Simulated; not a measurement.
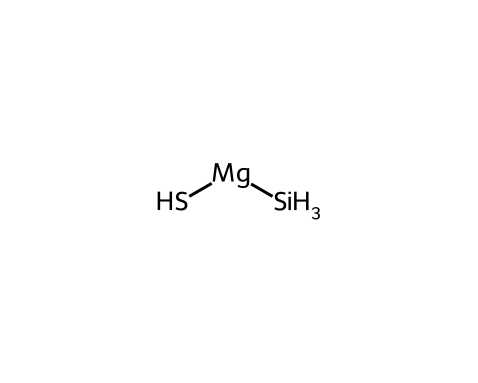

Structural formula above. The geometry was computed by an optimisation with PBE0-D4/def2-TZVP. No frequency run is at hand to confirm it as a minimum.

What does the molecule look like in three dimensions?

It has 7 atoms: 4 hydrogen, 1 magnesium, 1 sulfur and 1 silicon (H₄MgSSi). As SMILES it reads `[SiH3][Mg][SH]`. Among its groups: Si–H bond. Coordination: 1 Si tetrahedral; 1 Mg linear; 1 S bent.

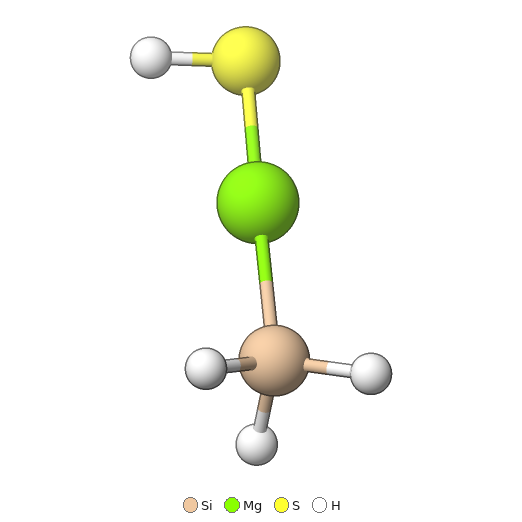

The PBE0-D4/def2-TZVP relaxation behind this (7 atoms in its input) took 8.5 s (wall time) on 2 threads of AMD EPYC 9R45. The host was shared with other jobs. The program was a development build.
